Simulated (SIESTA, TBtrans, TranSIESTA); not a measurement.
# Green-function transport: 11 atomic layers of Ge(001), Ge-terminated, between Pt(100) leads (relaxed at zero bias, lead layers held), part 2 of 4

Aim: how much does the transmission of 11 atomic layers of Ge(001), Ge-terminated, between Pt(100) leads (relaxed at zero bias, lead layers held) hang on the level of theory, and what does each level cost? The current runs along the third cell vector; the first and last atoms are layers of the leads.

SIESTA 5.4.2, TranSIESTA 5.4.2 and TBtrans 5.4.2; PBE, numerical atomic orbitals (DZP), PseudoDojo norm-conserving files converted to PSML; other levels are named step by step (the session's first sound run).

So far. Step 2 (Relaxing the channel): The path lists 5 of the run's 6 geometries; the energy of the last one is missing from the table. From the first geometry to the last the energy changes by -0.383 eV. Step 3 (One principal layer of the lead): SIESTA lists orbital radii in bohr. The longest on the lead's atoms, 6.39 bohr, is 3.38 Å, so two such orbitals overlap up to 6.77 Å; the nearest atoms of layers two apart are 10.12 Å apart.

## 4. Self-consistent junction, 0 V

This step: PBE, numerical atomic orbitals (DZP), PseudoDojo norm-conserving files converted to PSML; open system by non-equilibrium Green functions (TranSIESTA 5.4.2).

System of this step: 11 atomic layers of Ge(001), Ge-terminated, between Pt(100) leads as built, then relaxed. The cell holds 37 atoms: 26 Pt and 11 Ge. Cell: a = 3.970 Å, b = 3.970 Å, c = 42.029 Å, α = 90.0°, β = 90.0°, γ = 90.0°. Regions: left electrode layer, 8 atoms (8 Pt); scattering region, 21 atoms (10 Pt and 11 Ge); right electrode layer, 8 atoms (8 Pt). The structure's axis is c.

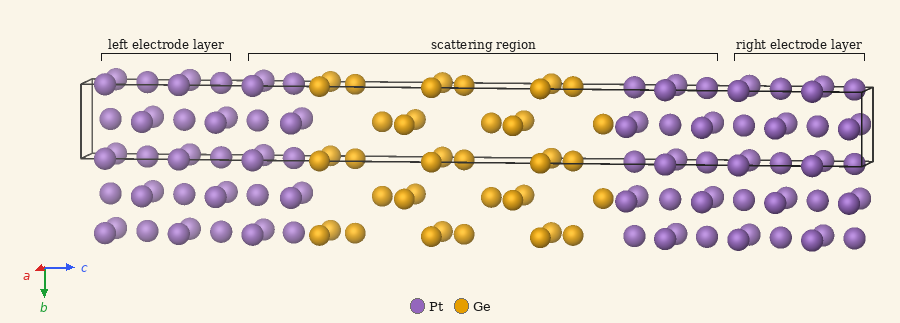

The cell of this step (platinum purple, germanium orange). 1×2×1 cells are drawn. Some periodic images of atoms are drawn too.

The scattering region is made self-consistent with the leads attached; the density comes from a contour in the complex plane, and the charge is free to flow in or out.

Contents of DEV.fdf:

```
SystemLabel DEV
NumberOfAtoms 37
NumberOfSpecies 2
%block ChemicalSpeciesLabel
  1 78 Pt
  2 32 Ge
%endblock ChemicalSpeciesLabel
LatticeConstant 1.0 Ang
%block LatticeVectors
  3.970000 0.000000 0.000000
  0.000000 3.970000 0.000000
  0.000000 0.000000 42.028557
%endblock LatticeVectors
AtomicCoordinatesFormat Ang
%block AtomicCoordinatesAndAtomicSpecies
  0.000000 0.000000 0.992500 1
  1.985000 1.985000 0.992500 1
  1.985000 0.000000 2.977500 1
  0.000000 1.985000 2.977500 1
  0.000000 0.000000 4.962500 1
  1.985000 1.985000 4.962500 1
  1.985000 0.000000 6.947500 1
  0.000000 1.985000 6.947500 1
  0.000000 0.000000 8.933461 1
  1.985000 1.985000 8.909444 1
  1.985000 0.000000 10.856132 1
  -0.000000 1.985000 11.000948 1
  -0.000000 0.000000 12.536268 2
  1.985000 -0.000000 14.158680 2
  1.985000 1.985000 15.620004 2
  0.000000 1.985000 17.101128 2
  -0.000000 -0.000000 18.556920 2
  1.985000 -0.000000 20.021982 2
  1.985000 1.985000 21.486892 2
  0.000000 1.985000 22.942558 2
  0.000000 0.000000 24.423725 2
  1.985000 0.000000 25.885484 2
  1.985000 1.985000 27.508427 2
  1.985000 -0.000000 29.190471 1
  -0.000000 1.985000 29.044745 1
  0.000000 0.000000 31.141149 1
  1.985000 1.985000 31.114132 1
  1.985000 -0.000000 33.092955 1
  -0.000000 1.985000 33.118883 1
  0.000000 0.000000 35.081057 1
  1.985000 1.985000 35.081057 1
  1.985000 0.000000 37.066057 1
  0.000000 1.985000 37.066057 1
  0.000000 0.000000 39.051057 1
  1.985000 1.985000 39.051057 1
  1.985000 0.000000 41.036057 1
  0.000000 1.985000 41.036057 1
%endblock AtomicCoordinatesAndAtomicSpecies
XC.Functional GGA
XC.Authors PBE
PAO.BasisSize DZP
PAO.EnergyShift 0.01 Ry
PAO.SplitNorm 0.15
Mesh.Cutoff 300 Ry
ElectronicTemperature 300 K
Spin non-polarized
MaxSCFIterations 200
SCF.MustConverge true
SCF.DM.Tolerance 0.002
SCF.H.Tolerance 0.03 eV
TS.SCF.DM.Tolerance 0.0001
TS.SCF.H.Tolerance 2.205e-04 Ry
SCF.Mixer.Method Pulay
SCF.Mixer.Weight 0.05
SCF.Mixer.History 10
WriteMullikenPop 1
%block kgrid.MonkhorstPack
  8 0 0 0.0
  0 8 0 0.0
  0 0 2 0.0
%endblock kgrid.MonkhorstPack
%block TS.Elecs
  Left
  Right
%endblock TS.Elecs
%block TS.Elec.Left
  HS ELEC.TSHS
  DM-init bulk
  chemical-potential Left
  semi-inf-direction -A3
  electrode-position 1
  bulk true
  Eta 0.0001 eV
  Out-of-core false
  tbt.Out-of-core false
%endblock TS.Elec.Left
%block TS.Elec.Right
  HS ELEC.TSHS
  DM-init bulk
  chemical-potential Right
  semi-inf-direction +A3
  electrode-position end -1
  bulk true
  Eta 0.0001 eV
  Out-of-core false
  tbt.Out-of-core false
%endblock TS.Elec.Right
%block TS.ChemPots
  Left
  Right
%endblock TS.ChemPots
%block TS.ChemPot.Left
  mu V/2
  contour.eq
    begin
      C-Left
      T-Left
    end
%endblock TS.ChemPot.Left
%block TS.Contour.C-Left
  part circle
  from -120.0 eV + V/2 to -10 kT + V/2
  points 40
  method g-legendre
%endblock TS.Contour.C-Left
%block TS.Contour.T-Left
  part tail
  from prev to inf
  points 10
  method g-fermi
%endblock TS.Contour.T-Left
%block TS.ChemPot.Right
  mu -V/2
  contour.eq
    begin
      C-Right
      T-Right
    end
%endblock TS.ChemPot.Right
%block TS.Contour.C-Right
  part circle
  from -120.0 eV - V/2 to -10 kT - V/2
  points 40
  method g-legendre
%endblock TS.Contour.C-Right
%block TS.Contour.T-Right
  part tail
  from prev to inf
  points 10
  method g-fermi
%endblock TS.Contour.T-Right
TS.Elecs.Neglect.Principal true
TS.Contours.Eq.Pole 2.5 eV
%block TS.Contours.nEq
  neq
%endblock TS.Contours.nEq
%block TS.Contour.nEq.neq
  part line
  from -|V|/2 - 5 kT to |V|/2 + 5 kT
  delta 0.02 eV
  method mid-rule
%endblock TS.Contour.nEq.neq
Diag.ParallelOverK true
SaveElectrostaticPotential true
DM.UseSaveDM true
SolutionMethod transiesta
TS.Voltage 0 eV
TS.SCF.dQ.Converge false
TS.Contours.nEq.Eta 0.005 eV
```

On the command line:

```bash
> OMP_NUM_THREADS=1 mpirun -n 4 siesta DEV.fdf > dzp.scf0.out
```

Output:

```text
[set-up: chosen lines alone; mixer, timer, moment and ruler lines and repeats of a warning are left out throughout]
                           *  WELCOME TO SIESTA  *
reinit: Reading from file DEV.fdf
reinit: System Label: DEV
Semicore shell(s) with  8 electrons included in the valence for Pt
Semicore shell(s) with 10 electrons included in the valence for Ge
# WARNING: This information might be incomplete!
siesta: System type = bulk
initatomlists: Number of atoms, orbitals, and projectors:     37   692  1030
redata: Spin configuration                          = none
redata: Mesh Cutoff                                 =   300.0000 Ry
redata: Max. number of SCF Iter                     =      200
Total number of electrons:   622.000000
siesta: k-grid: Number of k-points = 77
Electrode: Left has very few k-points in the semi-infinite direction, at least 20 is recommended.
ts: Voltage                                         =    0.0000 Volts
ts: Electronic temperature                          =  300.000000 K
ts: Solution method                                 =    BTD
ts:           >> Electrodes <<
ts: >> Left
ts:   Semi-infinite direction for electrode         = negative wrt. E3
ts:   Chemical shift                                =    0.000000 eV
ts:   Electronic temperature                        =  300.000000 K
ts:   Bulk H, S in electrode region                 =    T
ts: >> Right
ts:   Semi-infinite direction for electrode         = positive wrt. E3
ts:   Chemical shift                                =    0.000000 eV
ts:   Electronic temperature                        =  300.000000 K
ts:   Bulk H, S in electrode region                 =    T
ts:            >> Residual contour <<
ts:    Number of poles                              =   16
ts:          >> Equilibrium contour <<
 Left principal cell is perfect!
 Right principal cell is perfect!
Attempting to read DM, EDM from TSDE file... Failed...
Attempting to read DM from file... Failed...
transiesta: Initialization run using siesta
InitMesh: MESH = 48 x 48 x 450 = 1036800
InitMesh: Mesh cutoff (required, used) =   300.000   316.839 Ry
[...]
iscf     Eharris(eV)        E_KS(eV)     FreeEng(eV)     dDmax    Ef(eV) dHmax(eV)
   scf:    1   -99769.349274  -112654.452317  -112654.534461  0.993908 -0.000271**********
   scf:    2   950213.990457   208766.064926   208765.745057 48.148779 23.931196**********
   scf:    3  -190145.973568  -112701.477811  -112701.530714 48.228742  0.292271**********
   scf:    4  -114226.711806  -117013.859989  -117013.930659  0.618074  0.242795484.425514
   scf:    5  -118512.110756  -118943.471491  -118943.561073  0.408604  0.079826116.835547
   scf:    6  -118742.785271  -118991.767564  -118991.867371  0.220459 -0.242746 71.380352
   scf:    7  -119067.572734  -119046.149005  -119046.241514  0.095854 -0.296487 23.043880
   scf:    8  -118991.456586  -119026.860437  -119026.961694  0.074705 -0.461035 53.181756
   scf:    9  -118355.528072  -118873.820450  -118873.923424  0.309129 -0.975087174.491439
   scf:   10  -119145.300945  -119048.620716  -119048.716217  0.127987 -1.270521 69.950122
   scf:   11  -119067.193952  -119081.500280  -119081.604767  0.154075 -1.977287 15.081600
   scf:   12  -118955.646258  -119047.320999  -119047.424243  0.111731 -2.097123 73.762790
   scf:   13  -119078.372979  -119086.049548  -119086.156152  0.101851 -2.552854 11.107395
   scf:   14  -119083.309553  -119086.897417  -119087.003527  0.025521 -2.521597 11.436747
   scf:   15  -119088.168969  -119087.763632  -119087.871472  0.028465 -2.683249  5.006297
   scf:   16  -119087.805904  -119087.919393  -119088.027982  0.008571 -2.722598  1.342633
   scf:   17  -119087.946948  -119087.937329  -119088.046009  0.001792 -2.720190  0.954980
   scf:   18  -119087.948153  -119087.948708  -119088.057853  0.005422 -2.746877  0.678227
   scf:   19  -119087.951603  -119087.952896  -119088.062157  0.003934 -2.735386  0.535742
   scf:   20  -119087.954547  -119087.955522  -119088.064889  0.002157 -2.737902  0.367265
   scf:   21  -119087.959200  -119087.957756  -119088.067461  0.007053 -2.742154  0.205433
   scf:   22  -119087.958454  -119087.958359  -119088.068348  0.004955 -2.749593  0.093348
   scf:   23  -119087.958529  -119087.958492  -119088.068537  0.001120 -2.748706  0.121339
   scf:   24  -119087.958482  -119087.958595  -119088.068814  0.002283 -2.752047  0.049867
[... further lines left out ...]
ts-q:   332.658   142.615     1.360   142.615     1.353 -0.136E-01
ts-scf:    9  -138715.473195  -138715.027513  -138715.027513  0.021147 -2.749507  0.445448
ts-q:   332.645   142.615     1.373   142.615     1.377  0.935E-02
ts-scf:   10  -138718.324024  -138716.680486  -138716.680486  0.010732 -2.749507  0.242284
ts-q:   332.637   142.615     1.367   142.615     1.361 -0.199E-01
ts-scf:   11  -138716.173366  -138716.428990  -138716.428990  0.008362 -2.749507  0.592814
ts-q:   332.641   142.615     1.376   142.615     1.374  0.580E-02
ts-scf:   12  -138717.755144  -138717.095072  -138717.095072  0.003507 -2.749507  0.022560
ts-q:   332.637   142.615     1.376   142.615     1.373  0.140E-02
ts-scf:   13  -138717.493375  -138717.294207  -138717.294207  0.001934 -2.749507  0.081058
ts-q:   332.638   142.615     1.378   142.615     1.376  0.634E-02
ts-scf:   14  -138717.713517  -138717.503993  -138717.503993  0.001056 -2.749507  0.020187
ts-q:   332.638   142.615     1.378   142.615     1.376  0.759E-02
ts-scf:   15  -138717.555817  -138717.529921  -138717.529921  0.000493 -2.749507  0.029323
ts-q:   332.638   142.615     1.378   142.615     1.376  0.642E-02
ts-scf:   16  -138717.431880  -138717.480892  -138717.480892  0.000147 -2.749507  0.014553
ts-q:   332.638   142.615     1.378   142.615     1.376  0.628E-02
ts-scf:   17  -138717.471954  -138717.476422  -138717.476422  0.000707 -2.749507  0.014504
ts-q:   332.639   142.615     1.378   142.615     1.376  0.703E-02
ts-scf:   18  -138717.471274  -138717.473858  -138717.473858  0.000111 -2.749507  0.009236
ts-q:   332.638   142.615     1.377   142.615     1.376  0.635E-02
ts-scf:   19  -138717.435907  -138717.454875  -138717.454875  0.000157 -2.749507  0.003440
ts-q:   332.638   142.615     1.377   142.615     1.376  0.637E-02
ts-scf:   20  -138717.448133  -138717.451505  -138717.451505  0.000069 -2.749507  0.001903
SCF Convergence by DM+H criterion
max |DM_out - DM_in|         :     0.0000694706
max |H_out - H_in|      (eV) :     0.0019028224
     Q(TS) - Q(dev)          :     0.0063684095
SCF cycle converged after 20 iterations
[...]
siesta: E_KS(eV) =          -119087.1829
[...]
Max    1.660063    constrained
[...]
Max    1.660063    constrained
[...]
transiesta: Charge distribution, target =    622.00000
Total charge                  [Q]  :    622.00637
Device                        [D]  :    332.63829
Left                          [E1] :   142.61487
Left                 / device [C1] :     1.37741
Right                         [E2] :   142.61487
Right                / device [C2] :     1.37580
Other                         [O]  :      1.38513
Excess charge                [dQ]  :  6.36841E-03
[...]
siesta: Final energy (eV):
siesta:  Band Struct. =  -18852.546903
siesta:       Kinetic =   46439.976327
siesta:       Hartree =  173146.375801
siesta:         Edftu =       0.000000
siesta:       Eso     =       0.000000
siesta:    Ext. field =       0.000000
siesta:         Exch. =  -21976.091254
siesta:         Corr. =   -1364.331499
siesta:     Bulk bias =       0.000000
siesta:   Exch.-corr. =  -23340.422753
siesta:  Ion-electron = -395176.612780
siesta:       Ion-ion =   79843.500514
siesta:       Ekinion =       0.000000
siesta: D3 dispersion =       0.000000
siesta:         Total = -119087.182891
ts:         E-dN  =       0.000000
ts:     Band Stru =   -9319.395324
ts:       Kinetic =   30256.705924
ts:      Ion-elec = -398623.610990
ts:         Total = -138717.451505
siesta:         Fermi =      -2.749507
[...]
WARNING: BASIS_ENTHALPY and BASIS_HARRIS_ENTHALPY files are deprecated. They will be removed in future releases.
[...]
Job completed
Job completed
```

It took 45 min on 4 MPI ranks of Arm Neoverse V1, shared host; peak memory 1.6 GiB.

Numbers from this step:

```
orbitals                         : 692
excess charge of the open region : 0.00637 e
```

The open region is not held to a fixed charge; it ends 0.0064 electron over neutrality, which is small.

## 5. T(E) at 0 V

This step: PBE, numerical atomic orbitals (DZP), PseudoDojo norm-conserving files converted to PSML; open system by non-equilibrium Green functions (TBtrans 5.4.2).

With the Hamiltonian fixed, the transmission follows on an energy grid along the real axis; no further self-consistency is needed.

Contents of TBT.fdf:

```
TS.Voltage 0 eV
%block TBT.k
  14 0 0 0.0
  0 14 0 0.0
  0 0 1 0.0
%endblock TBT.k
%block TBT.Contour.line
  from -0.62 eV to 0.62 eV
  delta 0.04 eV
  method mid-rule
%endblock TBT.Contour.line
TBT.T.Bulk true
TBT.DOS.Gf true
TBT.T.Eig 0
TBT.Elecs.Eta 0.0001 eV
%include DEV.fdf
```

On the command line:

```bash
> OMP_NUM_THREADS=1 mpirun -n 4 tbtrans TBT.fdf > dzp.tbt0.out
```

Output:

```text
[set-up: chosen lines alone; mixer, timer, moment and ruler lines and repeats of a warning are left out throughout]
                           *  WELCOME TO TBtrans  *
reinit: Reading from file TBT.fdf
reinit: System Label: DEV
tbt: Number of transport k-points = 100
tbt: Electronic temperature (reference)             =  300.0000 K
tbt: No applied bias
tbt:           >> Electrodes <<
tbt: >> Left
tbt:   Chemical shift                               =    0.000000 eV
tbt:   Electronic temperature                       =  300.000000 K
tbt:   Electrode self-energy imaginary Eta          =  0.1000E-03 eV
tbt: >> Right
tbt:   Chemical shift                               =    0.000000 eV
tbt:   Electronic temperature                       =  300.000000 K
tbt:   Electrode self-energy imaginary Eta          =  0.1000E-03 eV
ts:              >> TBtrans contour <<
 Left principal cell is perfect!
 Right principal cell is perfect!
Region (21): [A]-device
  [ 9 -- 29 ]
  [ 1 -- 8 ]
  [ 9 -- 14 ]
  [ 30 -- 37 ]
  [ 23 -- 29 ]
Region (5): [TRI] device region
tbt: [memory] sum of electrode and sparse: 15.557 MB
tbt: Estimated file size of DEV.TBT.nc: 8.229 MB
[...]
Currents (ensure entire Fermi function window):
Left -> Right, V [V] / I [A]:  0.00000     V /  0.00000     A
Left -> Right, V [V] / P [W]:  0.00000     V /  0.00000     W
```

Run time: 5.5 min. Hardware: 4 MPI ranks; peak memory 0.24 GiB.

This step gave:

```
transmission at the Fermi level : 0.1484
open channels of the lead       : 4.118
conductance                     : 0.1524 G₀
conductance per area            : 7.49e13 S/m²
```

One spin. Table of transmission by energy, zero at the Fermi level:

```tsv
energy (eV)	transmission
-0.600	0.192
-0.520	0.214
-0.400	0.168
-0.320	0.205
-0.240	0.201
-0.120	0.191
-0.040	0.172
0.000	0.148
0.040	0.129
0.080	0.145
0.120	0.132
0.240	0.119
0.320	0.0989
0.400	0.0998
0.520	0.110
0.600	0.136
```

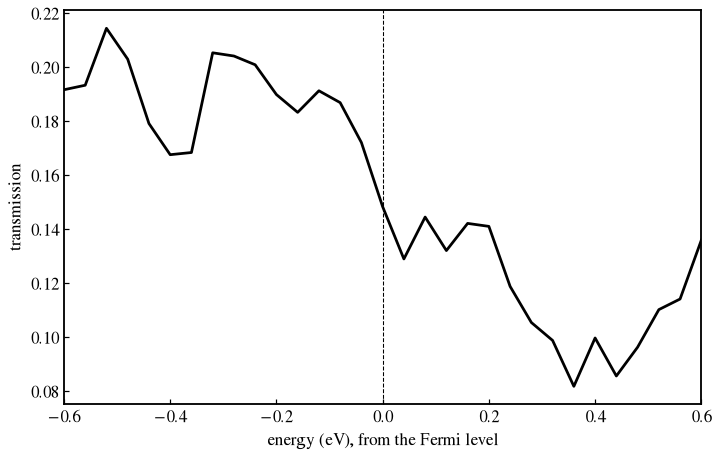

Transmission against energy.

At the mean Fermi level; k in fractions of b1, b2. Transmission by k, the first 40 of 100 rows:

```tsv
k1	k2	weight	t
-0.4286	0	0.0102	0.2259
-0.3571	0	0.0102	0.1953
-0.2857	0	0.0102	0.3223
-0.2143	0	0.0102	0.294
-0.1429	0	0.0102	0.2695
-0.07143	0	0.0102	1.342
0	0	0.005102	0.8127
0.5	0	0.005102	0.2971
-0.4286	0.07143	0.0102	0.1704
-0.3571	0.07143	0.0102	0.1396
-0.2857	0.07143	0.0102	0.2609
-0.2143	0.07143	0.0102	0.5139
-0.1429	0.07143	0.0102	0.4546
-0.07143	0.07143	0.0102	0.03073
0	0.07143	0.0102	1.348
0.07143	0.07143	0.0102	0.03073
0.1429	0.07143	0.0102	0.4546
0.2143	0.07143	0.0102	0.5139
0.2857	0.07143	0.0102	0.2609
0.3571	0.07143	0.0102	0.1396
0.4286	0.07143	0.0102	0.1704
0.5	0.07143	0.0102	0.2997
-0.4286	0.1429	0.0102	0.01453
-0.3571	0.1429	0.0102	0.004865
-0.2857	0.1429	0.0102	0.0189
-0.2143	0.1429	0.0102	0.1243
-0.1429	0.1429	0.0102	0.4879
-0.07143	0.1429	0.0102	0.4387
0	0.1429	0.0102	0.2685
0.07143	0.1429	0.0102	0.4387
0.1429	0.1429	0.0102	0.4879
0.2143	0.1429	0.0102	0.1243
0.2857	0.1429	0.0102	0.0189
0.3571	0.1429	0.0102	0.004865
0.4286	0.1429	0.0102	0.01453
0.5	0.1429	0.0102	0.02136
-0.4286	0.2143	0.0102	3.08e-5
-0.3571	0.2143	0.0102	0.001496
-0.2857	0.2143	0.0102	0.00654
-0.2143	0.2143	0.0102	0.01192
```

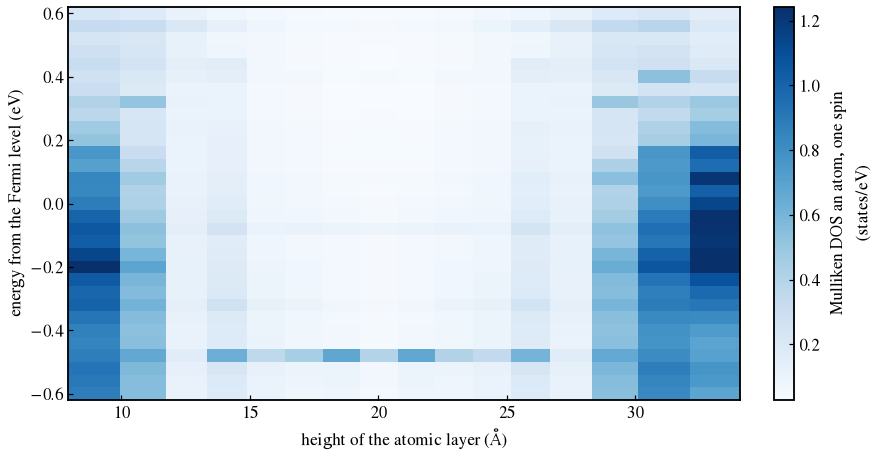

Mulliken DOS an atom, one spin over height of the atomic layer and energy from the Fermi level.

One spin. The open channels of the lead by energy, zero at the Fermi level:

```tsv
energy (eV)	open channels of the lead
-0.600	4.26
-0.480	4.26
-0.320	4.53
-0.200	5.02
-0.080	4.75
0.000	4.12
0.080	3.53
0.200	2.47
0.320	2.37
0.480	1.58
0.600	1.62
```

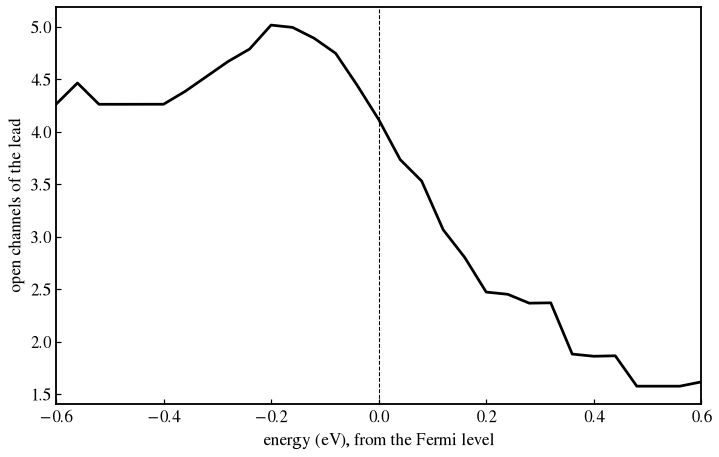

Open channels of the lead, plotted against energy.

One spin; device region. Table of density of states, device by energy, zero at the Fermi level; read off at these points:

```tsv
energy (eV)	density of states, device (states/eV)
-0.600	8.19
-0.520	8.90
-0.480	12.4
-0.400	8.06
-0.320	9.49
-0.240	9.56
-0.200	11.2
-0.120	9.40
-0.040	9.27
0.000	8.37
0.040	7.78
0.080	8.66
0.120	7.28
0.240	4.71
0.320	5.40
0.400	4.09
0.520	2.79
0.560	4.33
0.600	2.63
```

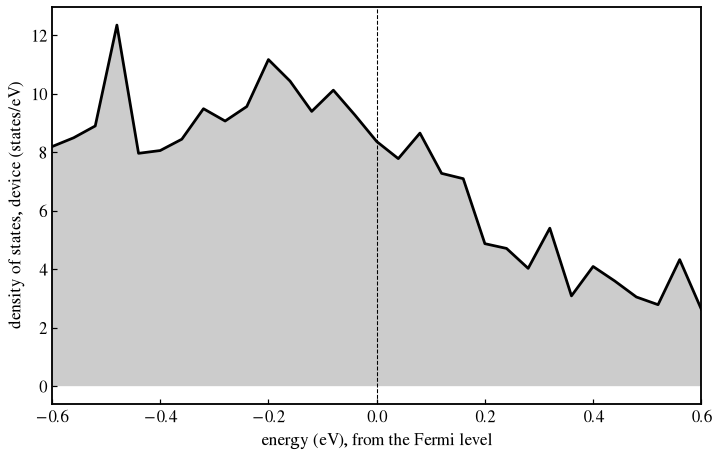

Density of states, device against energy.

The conductance is 0.152 G0. By hand: With G0 = 2e²/h = 77.48 µS, G = 0.152 × 77.48 µS = 11.8 µS, a resistance of 84.7 kΩ a cell. Per area that is a resistance of 0.0134 Ω µm².

## 6. The junction at zero bias, case periodic cell

This step: PBE, numerical atomic orbitals (DZP), PseudoDojo norm-conserving files converted to PSML; periodic run of the junction (SIESTA 5.4.2).

Changed here: periodic cell. A periodic run needs no contour and no self-energies in its cycle; at zero bias it agrees with the open one where the leads screen well.

Edit DEV.fdf of step 4 so:

```diff
@@ -63,6 +63,4 @@
 SCF.MustConverge true
-SCF.DM.Tolerance 0.002
-SCF.H.Tolerance 0.03 eV
-TS.SCF.DM.Tolerance 0.0001
-TS.SCF.H.Tolerance 2.205e-04 Ry
+SCF.DM.Tolerance 0.0001
+SCF.H.Tolerance 0.001 eV
 SCF.Mixer.Method Pulay
@@ -160,5 +158,3 @@
 DM.UseSaveDM true
-SolutionMethod transiesta
-TS.Voltage 0 eV
-TS.SCF.dQ.Converge false
-TS.Contours.nEq.Eta 0.005 eV
+SolutionMethod diagon
+TS.HS.Save true
```

On the command line:

```bash
> OMP_NUM_THREADS=1 mpirun -n 4 siesta DEV.fdf > periodic.scf0.out
```

Output:

```text
[...]
initatomlists: Number of atoms, orbitals, and projectors:     37   692  1030
siesta: k-grid: Number of k-points = 77
Attempting to read DM from file... Failed...
InitMesh: MESH = 48 x 48 x 450 = 1036800
[...]
iscf     Eharris(eV)        E_KS(eV)     FreeEng(eV)     dDmax    Ef(eV) dHmax(eV)
[...]
scf:   31  -119087.958685  -119087.958700  -119088.069029  0.000133 -2.762063  0.005709
   scf:   32  -119087.958674  -119087.958687  -119088.069032  0.000163 -2.762131  0.003408
   scf:   33  -119087.958682  -119087.958685  -119088.069033  0.000042 -2.762162  0.001282
   scf:   34  -119087.958683  -119087.958684  -119088.069033  0.000047 -2.762160  0.000516
[...]
SCF Convergence by DM+H criterion
max |DM_out - DM_in|         :     0.0000468681
max |H_out - H_in|      (eV) :     0.0005163116
SCF cycle converged after 34 iterations
siesta:         Total = -119087.958684
siesta:         Fermi =      -2.762160
Job completed
```

Wall time 19 min (4 MPI ranks); peak memory 1.6 GiB.

Counted from each run's Fermi level, the end layer's on-site energies lie 0.0021 eV from those of the bulk electrode, a small step on average.

[end of part 2 of 4]

[Logs are printed without paths, hosts, clocks, repeated set-up lines and the standing remarks that a program may print on its own settings, such as how far it seeks lower states.]

[Hosts, paths, dates, database ids (printed as entryN), source tags and the programs' standing remarks are cut or masked in the printed files.]

[The hand estimate by Mott's formula is printed only where it lies within 25 % of the full integral.]
